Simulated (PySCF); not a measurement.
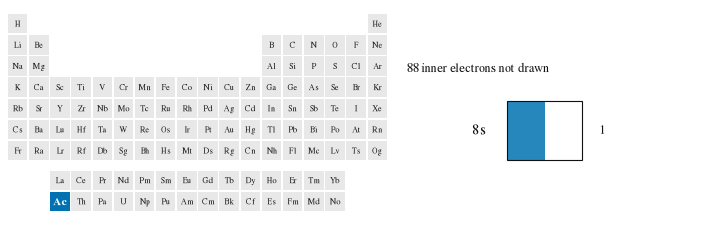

Fig. 1: Left, the place of actinium in the periodic table; right, the outer shells of the nominal configuration: a box for each of the 2l + 1 orbitals, shaded by the share of the shell that is filled, with the electron count at the right.

**Run report: Ac, atomic calculation**

- system: Ac, configuration 1s2 2s2 2p6 3s2 3p6 3d10 4s2 4p6 4d10 4f14 5s2 5p6 5d10 6s2 6p6 7s2 8s1, multiplicity 2.
- method: unrestricted PBE0, cc-pVDZ-X2C, spin-free X2C-1e, Gaussian nucleus (PySCF)

### Results in brief

| quantity | value |
| --- | --- |
| outcome | converged |
| total energy | −25708.0602 hartree |
| ⟨S²⟩ | 0.750 |
| SCF iterations | 6 |
| hardware | 1 CPU thread, shared host |
| CPU time | 2.5 s (integrals apart) |

### Notes

The driver held the occupations shell by shell, and empty d and p levels lie below the filled 8s. The script shown fixes the counts by irreducible representation only, so by itself it can fall to another configuration. This is not the ground configuration of the species.

### Input
```python
from pyscf import gto, scf, dft, mp, cc
import basis_set_exchange as bse
mol = gto.M(atom="Ac 0 0 0", charge=0, spin=1, symmetry="D2h",
            basis=gto.basis.parse(bse.get_basis("cc-pVDZ-X2C", elements=["Ac"], fmt="nwchem")),
            nucmod="G")
mf = dft.UKS(mol, xc="PBE0").sfx2c1e()
mf.irrep_nelec = {'Ag': (14, 13), 'B1g': (3, 3), 'B2g': (3, 3), 'B3g': (3, 3), 'Au': (1, 1), 'B1u': (7, 7), 'B2u': (7, 7), 'B3u': (7, 7)}
mf.kernel()
```

The script is an equivalent of what the driver set up; the driver started from orbitals of its own, so the log can be shorter than this script's would be, and it computed the properties (radii, ⟨L²⟩, response) afterwards. It held the occupations shell by shell, which the script's counts by irreducible representation don't always enforce.

### Output (extracts)
```
damping factor = 0
level_shift factor = 0
DIIS = <class 'pyscf.scf.diis.CDIIS'>
diis_start_cycle = 1
diis_space = 10
diis_damp = 0
SCF conv_tol = 1e-09
SCF conv_tol_grad = None
number electrons alpha = 45  beta = 44
XC functionals = PBE0
    C. Adamo and V. Barone.,  J. Chem. Phys. 110, 6158 (1999)
    M. Ernzerhof and G. E. Scuseria.,  J. Chem. Phys. 110, 5029 (1999)
cycle= 1 E= -25708.0600125592  delta_E= -0.00431  |g|= 0.0215  |ddm|= 1.65
cycle= 2 E= -25708.0601422847  delta_E= -0.00013  |g|= 0.0126  |ddm|= 0.214
cycle= 3 E= -25708.0601838896  delta_E= -4.16e-05  |g|= 0.000638  |ddm|= 0.0727
cycle= 4 E= -25708.0601839493  delta_E= -5.96e-08  |g|= 3.06e-05  |ddm|= 0.00446
cycle= 5 E= -25708.0601839504  delta_E= -1.12e-09  |g|= 1.81e-06  |ddm|= 0.000656
cycle= 6 E= -25708.0601839504  delta_E= -2.91e-11  |g|= 2.3e-07  |ddm|= 7.47e-05
converged SCF energy = -25708.0601839504  <S^2> = 0.75002452  2S+1 = 2.0000245
```

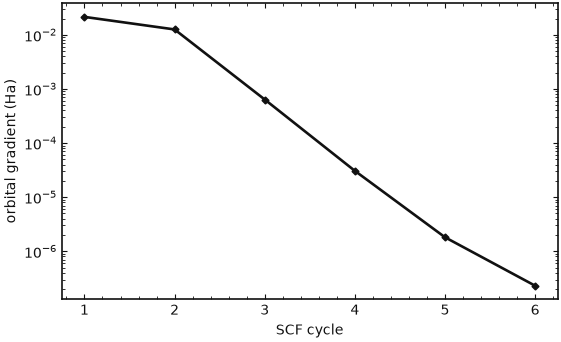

Fig. 2: Convergence: orbital gradient against the SCF cycle. The residual falls at every step. It goes from 0.021 to 2.3×10⁻⁷ in 6 steps.

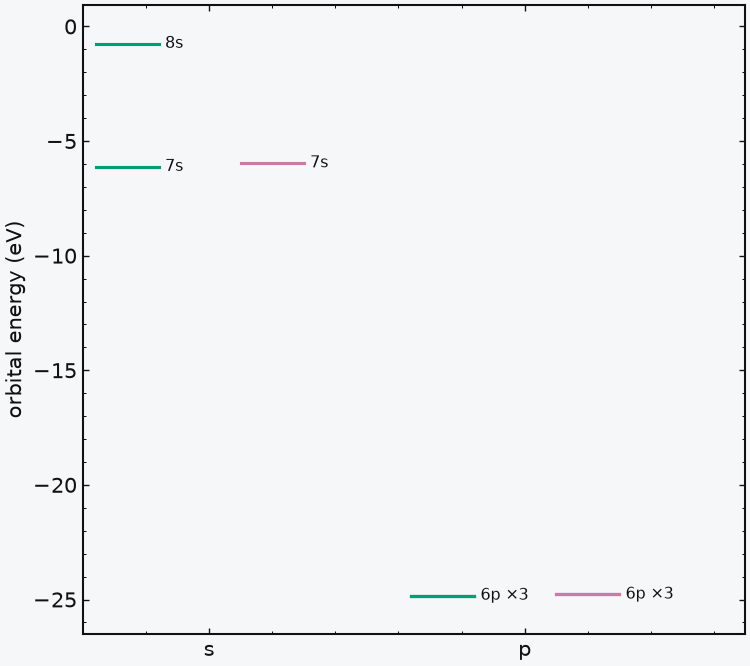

Fig. 3: Orbital energies of the mean field, from the top down to −24.8 eV, by angular momentum, α spin at the left of each column and β at the right; ×n counts the orbitals under one label. Empty levels that the record names by l alone aren't drawn. The highest filled orbital is 8s α at −0.748 eV, the lowest empty one d α at −3.45 eV.
